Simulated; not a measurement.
**Molecular dynamics of TiH$_{5}$BrO$_{4}$ (part 1 of 4)**

The run: molecular dynamics of TiH$_{5}$BrO$_{4}$. Method and program: RKS PBE/def2-SVP.

It belongs to a series of runs on one base structure; here: dynamics from the highest image of the converged band.

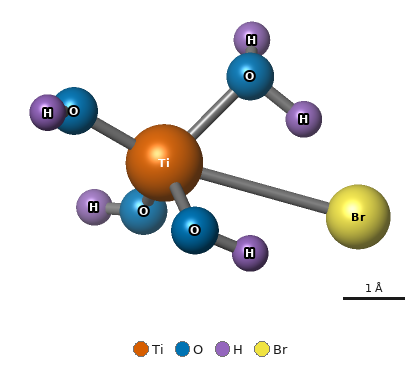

**Figure 1.** The input geometry (ball-and-stick view, seen at a tilt). Sticks mark near contacts. Bond lengths as drawn: Br–Ti 3.32 Å, H–O 0.97 to 1.13 Å and O–Ti 1.77 to 2.01 Å.

Summary

- outcome: finished
- mean temperature over the second half: 40 K
- trajectory: 200 steps, 100 fs
- ensemble: nve
- temperature in the input: 100.0 K
- time step: 0.5 fs
- potential energy (last step): −101394.7329 eV
- mean-field energy (last step): −101394.7329 eV
- largest force (length of the vector) (last step): 0.754 eV/Å
- hardware: 4 threads of Arm Neoverse V1, 24 GiB of memory available, shared host
- wall time: 8.1 min (CPU time 31 min)
- peak memory: 0.24 GiB

Notes

So short a trajectory is not equilibrated.

Input file
```yaml
crystal:
  periodic: [false, false, false]
  atoms:
    - { symbol: Ti, position_ang: [-0.176464, -0.224575, 0.10711] }
    - { symbol: O, position_ang: [-0.155451, 0.457841, 1.997473] }
    - { symbol: H, position_ang: [-0.903685, 0.961042, 2.374273] }
    - { symbol: O, position_ang: [1.46424, -0.723458, -0.321917] }
    - { symbol: H, position_ang: [2.099222, 0.042351, -0.190205] }
    - { symbol: O, position_ang: [-0.899224, 0.975498, -1.005161] }
    - { symbol: H, position_ang: [-1.750603, 0.929028, -1.476934] }
    - { symbol: O, position_ang: [-1.243713, -1.654182, 0.117133] }
    - { symbol: H, position_ang: [-0.985094, -2.589454, 0.018808] }
    - { symbol: Br, position_ang: [2.052172, 2.069599, 0.997162] }
    - { symbol: H, position_ang: [0.711899, 1.166808, 1.86706] }
basis:
  gaussian: { orbitals: def2-SVP }
hamiltonian:
  xc: pbe
md:
  timestep: 0.5
  n_steps: 200
  ensemble: nve
  temperature: 100.0
  initial_velocities: maxwell_boltzmann
  seed: 7312
```

Launch command:
```bash
dft run input.yaml --threads 4 --pin off --max-ram 5120MiB --backend cpu --events-out ev --progress --plain --runs-dir out
```

What the program printed
```
Engine: dft, aarch64-unknown-linux-gnu
Functional definition: PBE
  parameter kappa = 0.804
  parameter beta = 0.06672455060314922
  exchange = pbe_x(kappa = kappa, mu = beta*pi^2/3)
  correlation = pbe_c(beta = beta)
1587 factors; their error is unknown
mean field evaluation 1: about -101373.1160 eV, gradient 1.1e2 eV
mean field evaluation 2: about -100851.6453 eV, gradient 4.6e2 eV
mean field evaluation 4: about -101285.1585 eV, gradient 2.2e2 eV
mean field evaluation 8: about -101394.4568 eV, gradient 1.5e1 eV
mean field evaluation 16: about -101394.8100 eV, gradient 2.7e-2 eV
mean field -101394.81002441 eV, -3726.1905405265 hartree, gradient 1.8e-5 eV, S^2 0.000000; 0 other end points of the search recorded, 0 dependent functions left out
the calculation of the forces begins
reference -101394.81012290 eV, -3726.1905441460 hartree; 47, 47 occupied and 97, 97 virtual orbitals, 1587 factors
md step     0: t =     0.00 fs  T =   100.0 K  F+E_penalty+E_count = -101394.81002441 eV  E_kin = 0.116334 eV  conserved = -101394.69369041 eV  (35 SCF iters)
these checks for a lower state are left out or cut short: starts, cluster_reference, orbital_swaps, neighbouring_geometries, increment
1587 factors; their error is unknown
mean field -101394.80896888 eV, -3726.1905017363 hartree, gradient 1.5e-5 eV, S^2 0.000000; 0 other end points of the search recorded, 0 dependent functions left out
the calculation of the forces begins
reference -101394.80906735 eV, -3726.1905053551 hartree; 47, 47 occupied and 97, 97 virtual orbitals, 1587 factors
md step     1: t =     0.50 fs  T =    99.1 K  F+E_penalty+E_count = -101394.80896888 eV  E_kin = 0.115291 eV  conserved = -101394.69367819 eV  (35 SCF iters)
[... from here on the SCF iterations and repeated set-up lines of each step are left out, up to the last step ...]
md step     2: t =     1.00 fs  T =    96.5 K  F+E_penalty+E_count = -101394.80586880 eV  E_kin = 0.112233 eV  conserved = -101394.69363595 eV  (34 SCF iters)
md step     3: t =     1.50 fs  T =    92.7 K  F+E_penalty+E_count = -101394.80140186 eV  E_kin = 0.107820 eV  conserved = -101394.69358180 eV  (34 SCF iters)
md step     4: t =     2.00 fs  T =    88.4 K  F+E_penalty+E_count = -101394.79642794 eV  E_kin = 0.102892 eV  conserved = -101394.69353626 eV  (34 SCF iters)
md step     5: t =     2.50 fs  T =    84.4 K  F+E_penalty+E_count = -101394.79167408 eV  E_kin = 0.098160 eV  conserved = -101394.69351361 eV  (34 SCF iters)
md step     6: t =     3.00 fs  T =    80.8 K  F+E_penalty+E_count = -101394.78750490 eV  E_kin = 0.093987 eV  conserved = -101394.69351824 eV  (34 SCF iters)
md step     7: t =     3.50 fs  T =    77.6 K  F+E_penalty+E_count = -101394.78385165 eV  E_kin = 0.090308 eV  conserved = -101394.69354352 eV  (34 SCF iters)
md step     8: t =     4.00 fs  T =    74.6 K  F+E_penalty+E_count = -101394.78031695 eV  E_kin = 0.086742 eV  conserved = -101394.69357465 eV  (34 SCF iters)
md step     9: t =     4.50 fs  T =    71.2 K  F+E_penalty+E_count = -101394.77641017 eV  E_kin = 0.082816 eV  conserved = -101394.69359394 eV  (35 SCF iters)
md step    10: t =     5.00 fs  T =    67.2 K  F+E_penalty+E_count = -101394.77182288 eV  E_kin = 0.078234 eV  conserved = -101394.69358933 eV  (35 SCF iters)
md step    11: t =     5.50 fs  T =    62.8 K  F+E_penalty+E_count = -101394.76662427 eV  E_kin = 0.073066 eV  conserved = -101394.69355816 eV  (35 SCF iters)
md step    12: t =     6.00 fs  T =    58.3 K  F+E_penalty+E_count = -101394.76129106 eV  E_kin = 0.067779 eV  conserved = -101394.69351178 eV  (34 SCF iters)
md step    13: t =     6.50 fs  T =    54.2 K  F+E_penalty+E_count = -101394.75653659 eV  E_kin = 0.063067 eV  conserved = -101394.69346935 eV  (34 SCF iters)
md step    14: t =     7.00 fs  T =    51.2 K  F+E_penalty+E_count = -101394.75301529 eV  E_kin = 0.059566 eV  conserved = -101394.69344918 eV  (35 SCF iters)
md step    15: t =     7.50 fs  T =    49.5 K  F+E_penalty+E_count = -101394.75104041 eV  E_kin = 0.057581 eV  conserved = -101394.69345963 eV  (35 SCF iters)
md step    16: t =     8.00 fs  T =    49.0 K  F+E_penalty+E_count = -101394.75045467 eV  E_kin = 0.056960 eV  conserved = -101394.69349517 eV  (35 SCF iters)
md step    17: t =     8.50 fs  T =    49.1 K  F+E_penalty+E_count = -101394.75071303 eV  E_kin = 0.057173 eV  conserved = -101394.69353994 eV  (35 SCF iters)
md step    18: t =     9.00 fs  T =    49.5 K  F+E_penalty+E_count = -101394.75112453 eV  E_kin = 0.057548 eV  conserved = -101394.69357608 eV  (35 SCF iters)
md step    19: t =     9.50 fs  T =    49.5 K  F+E_penalty+E_count = -101394.75112676 eV  E_kin = 0.057535 eV  conserved = -101394.69359157 eV  (35 SCF iters)
md step    20: t =    10.00 fs  T =    48.9 K  F+E_penalty+E_count = -101394.75046942 eV  E_kin = 0.056884 eV  conserved = -101394.69358571 eV  (26 SCF iters)
md step    21: t =    10.50 fs  T =    47.9 K  F+E_penalty+E_count = -101394.74923726 eV  E_kin = 0.055672 eV  conserved = -101394.69356574 eV  (35 SCF iters)
md step    22: t =    11.00 fs  T =    46.6 K  F+E_penalty+E_count = -101394.74773498 eV  E_kin = 0.054191 eV  conserved = -101394.69354375 eV  (35 SCF iters)
md step    23: t =    11.50 fs  T =    45.4 K  F+E_penalty+E_count = -101394.74629956 eV  E_kin = 0.052769 eV  conserved = -101394.69353069 eV  (35 SCF iters)
md step    24: t =    12.00 fs  T =    44.4 K  F+E_penalty+E_count = -101394.74513126 eV  E_kin = 0.051600 eV  conserved = -101394.69353149 eV  (35 SCF iters)
md step    25: t =    12.50 fs  T =    43.6 K  F+E_penalty+E_count = -101394.74421506 eV  E_kin = 0.050671 eV  conserved = -101394.69354371 eV  (34 SCF iters)
md step    26: t =    13.00 fs  T =    42.8 K  F+E_penalty+E_count = -101394.74335932 eV  E_kin = 0.049800 eV  conserved = -101394.69355893 eV  (35 SCF iters)
md step    27: t =    13.50 fs  T =    41.9 K  F+E_penalty+E_count = -101394.74232880 eV  E_kin = 0.048762 eV  conserved = -101394.69356652 eV  (35 SCF iters)
md step    28: t =    14.00 fs  T =    40.8 K  F+E_penalty+E_count = -101394.74100701 eV  E_kin = 0.047447 eV  conserved = -101394.69355987 eV  (35 SCF iters)
md step    29: t =    14.50 fs  T =    39.5 K  F+E_penalty+E_count = -101394.73949996 eV  E_kin = 0.045960 eV  conserved = -101394.69353975 eV  (35 SCF iters)
md step    30: t =    15.00 fs  T =    38.3 K  F+E_penalty+E_count = -101394.73812130 eV  E_kin = 0.044606 eV  conserved = -101394.69351498 eV  (35 SCF iters)
md step    31: t =    15.50 fs  T =    37.6 K  F+E_penalty+E_count = -101394.73725576 eV  E_kin = 0.043758 eV  conserved = -101394.69349776 eV  (35 SCF iters)
md step    32: t =    16.00 fs  T =    37.5 K  F+E_penalty+E_count = -101394.73717341 eV  E_kin = 0.043677 eV  conserved = -101394.69349607 eV  (35 SCF iters)
md step    33: t =    16.50 fs  T =    38.2 K  F+E_penalty+E_count = -101394.73790546 eV  E_kin = 0.044396 eV  conserved = -101394.69350906 eV  (35 SCF iters)
md step    34: t =    17.00 fs  T =    39.3 K  F+E_penalty+E_count = -101394.73925690 eV  E_kin = 0.045729 eV  conserved = -101394.69352785 eV  (35 SCF iters)
md step    35: t =    17.50 fs  T =    40.7 K  F+E_penalty+E_count = -101394.74094365 eV  E_kin = 0.047403 eV  conserved = -101394.69354108 eV  (26 SCF iters)
md step    36: t =    18.00 fs  T =    42.3 K  F+E_penalty+E_count = -101394.74276316 eV  E_kin = 0.049221 eV  conserved = -101394.69354211 eV  (35 SCF iters)
md step    37: t =    18.50 fs  T =    44.0 K  F+E_penalty+E_count = -101394.74469263 eV  E_kin = 0.051159 eV  conserved = -101394.69353340 eV  (35 SCF iters)
md step    38: t =    19.00 fs  T =    45.8 K  F+E_penalty+E_count = -101394.74686134 eV  E_kin = 0.053339 eV  conserved = -101394.69352274 eV  (35 SCF iters)
md step    39: t =    19.50 fs  T =    48.1 K  F+E_penalty+E_count = -101394.74943119 eV  E_kin = 0.055912 eV  conserved = -101394.69351934 eV  (35 SCF iters)
md step    40: t =    20.00 fs  T =    50.7 K  F+E_penalty+E_count = -101394.75245487 eV  E_kin = 0.058926 eV  conserved = -101394.69352850 eV  (35 SCF iters)
md step    41: t =    20.50 fs  T =    53.5 K  F+E_penalty+E_count = -101394.75578621 eV  E_kin = 0.062235 eV  conserved = -101394.69355110 eV  (36 SCF iters)
md step    42: t =    21.00 fs  T =    56.3 K  F+E_penalty+E_count = -101394.75907319 eV  E_kin = 0.065491 eV  conserved = -101394.69358191 eV  (34 SCF iters)
md step    43: t =    21.50 fs  T =    58.6 K  F+E_penalty+E_count = -101394.76183994 eV  E_kin = 0.068229 eV  conserved = -101394.69361138 eV  (35 SCF iters)
md step    44: t =    22.00 fs  T =    60.2 K  F+E_penalty+E_count = -101394.76363146 eV  E_kin = 0.070002 eV  conserved = -101394.69362943 eV  (34 SCF iters)
md step    45: t =    22.50 fs  T =    60.6 K  F+E_penalty+E_count = -101394.76417354 eV  E_kin = 0.070545 eV  conserved = -101394.69362828 eV  (34 SCF iters)
md step    46: t =    23.00 fs  T =    60.1 K  F+E_penalty+E_count = -101394.76349098 eV  E_kin = 0.069884 eV  conserved = -101394.69360696 eV  (35 SCF iters)
md step    47: t =    23.50 fs  T =    58.8 K  F+E_penalty+E_count = -101394.76192057 eV  E_kin = 0.068347 eV  conserved = -101394.69357316 eV  (34 SCF iters)
md step    48: t =    24.00 fs  T =    57.1 K  F+E_penalty+E_count = -101394.75998768 eV  E_kin = 0.066446 eV  conserved = -101394.69354138 eV  (34 SCF iters)
md step    49: t =    24.50 fs  T =    55.6 K  F+E_penalty+E_count = -101394.75817785 eV  E_kin = 0.064651 eV  conserved = -101394.69352730 eV  (34 SCF iters)
md step    50: t =    25.00 fs  T =    54.3 K  F+E_penalty+E_count = -101394.75670225 eV  E_kin = 0.063164 eV  conserved = -101394.69353808 eV  (34 SCF iters)
md step    51: t =    25.50 fs  T =    53.1 K  F+E_penalty+E_count = -101394.75539098 eV  E_kin = 0.061824 eV  conserved = -101394.69356662 eV  (35 SCF iters)
md step    52: t =    26.00 fs  T =    51.7 K  F+E_penalty+E_count = -101394.75379725 eV  E_kin = 0.060201 eV  conserved = -101394.69359670 eV  (35 SCF iters)
md step    53: t =    26.50 fs  T =    49.7 K  F+E_penalty+E_count = -101394.75146720 eV  E_kin = 0.057860 eV  conserved = -101394.69360699 eV  (36 SCF iters)
md step    54: t =    27.00 fs  T =    47.0 K  F+E_penalty+E_count = -101394.74825164 eV  E_kin = 0.054665 eV  conserved = -101394.69358671 eV  (35 SCF iters)
md step    55: t =    27.50 fs  T =    43.8 K  F+E_penalty+E_count = -101394.74447317 eV  E_kin = 0.050933 eV  conserved = -101394.69354025 eV  (35 SCF iters)
md step    56: t =    28.00 fs  T =    40.7 K  F+E_penalty+E_count = -101394.74085873 eV  E_kin = 0.047373 eV  conserved = -101394.69348569 eV  (36 SCF iters)
md step    57: t =    28.50 fs  T =    38.5 K  F+E_penalty+E_count = -101394.73826257 eV  E_kin = 0.044817 eV  conserved = -101394.69344531 eV  (35 SCF iters)
md step    58: t =    29.00 fs  T =    37.7 K  F+E_penalty+E_count = -101394.73731762 eV  E_kin = 0.043882 eV  conserved = -101394.69343579 eV  (34 SCF iters)
md step    59: t =    29.50 fs  T =    38.4 K  F+E_penalty+E_count = -101394.73817791 eV  E_kin = 0.044718 eV  conserved = -101394.69346022 eV  (34 SCF iters)
md step    60: t =    30.00 fs  T =    40.4 K  F+E_penalty+E_count = -101394.74046637 eV  E_kin = 0.046958 eV  conserved = -101394.69350795 eV  (34 SCF iters)
md step    61: t =    30.50 fs  T =    42.9 K  F+E_penalty+E_count = -101394.74343762 eV  E_kin = 0.049878 eV  conserved = -101394.69355975 eV  (35 SCF iters)
md step    62: t =    31.00 fs  T =    45.3 K  F+E_penalty+E_count = -101394.74627703 eV  E_kin = 0.052681 eV  conserved = -101394.69359577 eV  (35 SCF iters)
md step    63: t =    31.50 fs  T =    47.1 K  F+E_penalty+E_count = -101394.74841137 eV  E_kin = 0.054808 eV  conserved = -101394.69360318 eV  (35 SCF iters)
md step    64: t =    32.00 fs  T =    48.2 K  F+E_penalty+E_count = -101394.74971025 eV  E_kin = 0.056129 eV  conserved = -101394.69358101 eV  (35 SCF iters)
md step    65: t =    32.50 fs  T =    49.0 K  F+E_penalty+E_count = -101394.75049817 eV  E_kin = 0.056956 eV  conserved = -101394.69354167 eV  (35 SCF iters)
md step    66: t =    33.00 fs  T =    49.7 K  F+E_penalty+E_count = -101394.75136283 eV  E_kin = 0.057856 eV  conserved = -101394.69350646 eV  (35 SCF iters)
md step    67: t =    33.50 fs  T =    51.0 K  F+E_penalty+E_count = -101394.75283016 eV  E_kin = 0.059335 eV  conserved = -101394.69349555 eV  (34 SCF iters)
md step    68: t =    34.00 fs  T =    52.9 K  F+E_penalty+E_count = -101394.75505237 eV  E_kin = 0.061534 eV  conserved = -101394.69351841 eV  (35 SCF iters)
md step    69: t =    34.50 fs  T =    55.1 K  F+E_penalty+E_count = -101394.75766588 eV  E_kin = 0.064098 eV  conserved = -101394.69356782 eV  (35 SCF iters)
md step    70: t =    35.00 fs  T =    57.0 K  F+E_penalty+E_count = -101394.75990795 eV  E_kin = 0.066286 eV  conserved = -101394.69362176 eV  (34 SCF iters)
md step    71: t =    35.50 fs  T =    57.8 K  F+E_penalty+E_count = -101394.76095218 eV  E_kin = 0.067297 eV  conserved = -101394.69365491 eV  (34 SCF iters)
md step    72: t =    36.00 fs  T =    57.3 K  F+E_penalty+E_count = -101394.76030045 eV  E_kin = 0.066650 eV  conserved = -101394.69365034 eV  (36 SCF iters)
md step    73: t =    36.50 fs  T =    55.4 K  F+E_penalty+E_count = -101394.75804212 eV  E_kin = 0.064434 eV  conserved = -101394.69360801 eV  (35 SCF iters)
md step    74: t =    37.00 fs  T =    52.7 K  F+E_penalty+E_count = -101394.75485217 eV  E_kin = 0.061307 eV  conserved = -101394.69354482 eV  (35 SCF iters)
md step    75: t =    37.50 fs  T =    50.1 K  F+E_penalty+E_count = -101394.75172557 eV  E_kin = 0.058238 eV  conserved = -101394.69348719 eV  (34 SCF iters)
md step    76: t =    38.00 fs  T =    48.2 K  F+E_penalty+E_count = -101394.74956636 eV  E_kin = 0.056108 eV  conserved = -101394.69345869 eV  (34 SCF iters)
md step    77: t =    38.50 fs  T =    47.6 K  F+E_penalty+E_count = -101394.74881954 eV  E_kin = 0.055350 eV  conserved = -101394.69346969 eV  (35 SCF iters)
md step    78: t =    39.00 fs  T =    48.0 K  F+E_penalty+E_count = -101394.74931222 eV  E_kin = 0.055800 eV  conserved = -101394.69351254 eV  (35 SCF iters)
md step    79: t =    39.50 fs  T =    48.8 K  F+E_penalty+E_count = -101394.75037435 eV  E_kin = 0.056809 eV  conserved = -101394.69356494 eV  (34 SCF iters)
md step    80: t =    40.00 fs  T =    49.5 K  F+E_penalty+E_count = -101394.75118024 eV  E_kin = 0.057579 eV  conserved = -101394.69360142 eV  (35 SCF iters)
md step    81: t =    40.50 fs  T =    49.5 K  F+E_penalty+E_count = -101394.75114853 eV  E_kin = 0.057544 eV  conserved = -101394.69360410 eV  (35 SCF iters)
md step    82: t =    41.00 fs  T =    48.7 K  F+E_penalty+E_count = -101394.75022205 eV  E_kin = 0.056651 eV  conserved = -101394.69357103 eV  (35 SCF iters)
md step    83: t =    41.50 fs  T =    47.6 K  F+E_penalty+E_count = -101394.74889998 eV  E_kin = 0.055383 eV  conserved = -101394.69351720 eV  (35 SCF iters)
md step    84: t =    42.00 fs  T =    46.9 K  F+E_penalty+E_count = -101394.74800517 eV  E_kin = 0.054537 eV  conserved = -101394.69346789 eV  (35 SCF iters)
md step    85: t =    42.50 fs  T =    47.1 K  F+E_penalty+E_count = -101394.74829144 eV  E_kin = 0.054844 eV  conserved = -101394.69344766 eV  (35 SCF iters)
md step    86: t =    43.00 fs  T =    48.7 K  F+E_penalty+E_count = -101394.75007189 eV  E_kin = 0.056605 eV  conserved = -101394.69346644 eV  (35 SCF iters)
md step    87: t =    43.50 fs  T =    51.2 K  F+E_penalty+E_count = -101394.75305616 eV  E_kin = 0.059539 eV  conserved = -101394.69351747 eV  (35 SCF iters)
md step    88: t =    44.00 fs  T =    54.1 K  F+E_penalty+E_count = -101394.75646304 eV  E_kin = 0.062885 eV  conserved = -101394.69357800 eV  (35 SCF iters)
md step    89: t =    44.50 fs  T =    56.5 K  F+E_penalty+E_count = -101394.75935814 eV  E_kin = 0.065735 eV  conserved = -101394.69362319 eV  (35 SCF iters)
md step    90: t =    45.00 fs  T =    57.9 K  F+E_penalty+E_count = -101394.76104067 eV  E_kin = 0.067405 eV  conserved = -101394.69363608 eV  (35 SCF iters)
md step    91: t =    45.50 fs  T =    58.2 K  F+E_penalty+E_count = -101394.76131099 eV  E_kin = 0.067697 eV  conserved = -101394.69361405 eV  (35 SCF iters)
md step    92: t =    46.00 fs  T =    57.5 K  F+E_penalty+E_count = -101394.76051224 eV  E_kin = 0.066943 eV  conserved = -101394.69356927 eV  (35 SCF iters)
md step    93: t =    46.50 fs  T =    56.6 K  F+E_penalty+E_count = -101394.75934052 eV  E_kin = 0.065817 eV  conserved = -101394.69352324 eV  (34 SCF iters)
md step    94: t =    47.00 fs  T =    55.9 K  F+E_penalty+E_count = -101394.75850914 eV  E_kin = 0.065011 eV  conserved = -101394.69349775 eV  (35 SCF iters)
md step    95: t =    47.50 fs  T =    55.8 K  F+E_penalty+E_count = -101394.75841029 eV  E_kin = 0.064905 eV  conserved = -101394.69350525 eV  (35 SCF iters)
md step    96: t =    48.00 fs  T =    56.2 K  F+E_penalty+E_count = -101394.75892410 eV  E_kin = 0.065382 eV  conserved = -101394.69354260 eV  (35 SCF iters)
md step    97: t =    48.50 fs  T =    56.6 K  F+E_penalty+E_count = -101394.75946968 eV  E_kin = 0.065878 eV  conserved = -101394.69359189 eV  (36 SCF iters)
md step    98: t =    49.00 fs  T =    56.4 K  F+E_penalty+E_count = -101394.75928382 eV  E_kin = 0.065655 eV  conserved = -101394.69362855 eV  (36 SCF iters)
md step    99: t =    49.50 fs  T =    55.2 K  F+E_penalty+E_count = -101394.75780033 eV  E_kin = 0.064167 eV  conserved = -101394.69363351 eV  (36 SCF iters)
md step   100: t =    50.00 fs  T =    52.7 K  F+E_penalty+E_count = -101394.75494374 eV  E_kin = 0.061341 eV  conserved = -101394.69360290 eV  (35 SCF iters)
md step   101: t =    50.50 fs  T =    49.5 K  F+E_penalty+E_count = -101394.75118836 eV  E_kin = 0.057638 eV  conserved = -101394.69355018 eV  (36 SCF iters)
md step   102: t =    51.00 fs  T =    46.3 K  F+E_penalty+E_count = -101394.74735089 eV  E_kin = 0.053852 eV  conserved = -101394.69349898 eV  (35 SCF iters)
md step   103: t =    51.50 fs  T =    43.6 K  F+E_penalty+E_count = -101394.74422478 eV  E_kin = 0.050753 eV  conserved = -101394.69347139 eV  (35 SCF iters)
```
